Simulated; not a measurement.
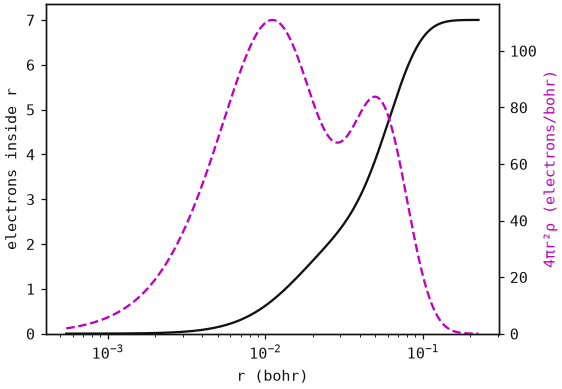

U⁸⁵⁺ (Z = 92, 7 electrons); electrons: [He] 2s2 2p3 (high spin). Method: non-relativistic Kohn-Sham, SCAN, spin-polarised, spherical densities, point nucleus; computed with the in-house radial solver.

The plot shows the number of electrons inside radius r (solid) and the radial density 4πr²ρ (dashed).

> Describe it and give its main numbers.

The count levels off at 7 electrons. Half of them lie within 0.0455 bohr, 90 % within 0.0888 bohr and 99 % within 0.131 bohr. The radial density has a minimum at 0.0287 bohr, where the count stands at 2.3; this parts the shells that the density resolves.

The run behind this took 0.04 s (wall time) on one thread (processor not recorded).
